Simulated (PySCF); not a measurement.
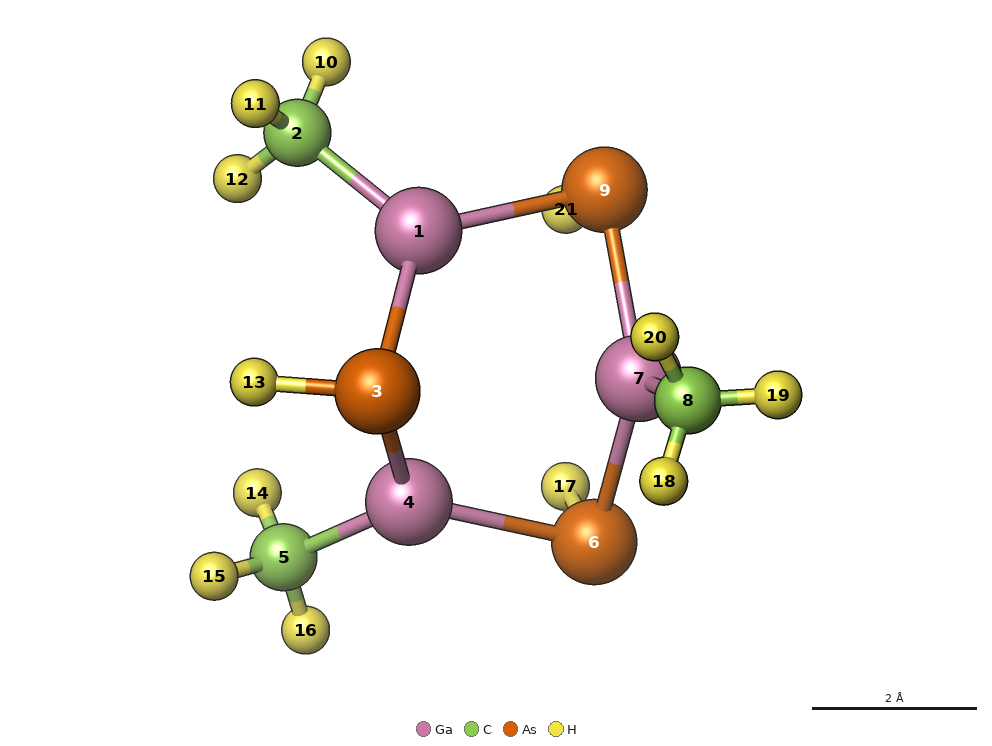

The atoms are numbered. The geometry was computed by an optimisation with PBE0-D3(BJ)/def2-SVP. No frequency run is at hand to confirm it as a minimum.

List the bonds and their lengths. Leave out bonds to hydrogen.

```json
{"bond": "Ga1–C2", "length (Å)": "1.971"}
{"bond": "Ga1–As3", "length (Å)": "2.431"}
{"bond": "Ga1–As9", "length (Å)": "2.434"}
{"bond": "As3–Ga4", "length (Å)": "2.425"}
{"bond": "Ga4–C5", "length (Å)": "1.971"}
{"bond": "Ga4–As6", "length (Å)": "2.430"}
{"bond": "As6–Ga7", "length (Å)": "2.417"}
{"bond": "Ga7–C8", "length (Å)": "1.976"}
{"bond": "Ga7–As9", "length (Å)": "2.415"}
```

The PBE0-D3(BJ)/def2-SVP geometry optimisation behind this (21 atoms in its input) needed 4.5 min (wall time) on 2 threads of AMD EPYC 9R45, with a peak memory of 4 GiB. The host was shared with other jobs, which can slow a run.
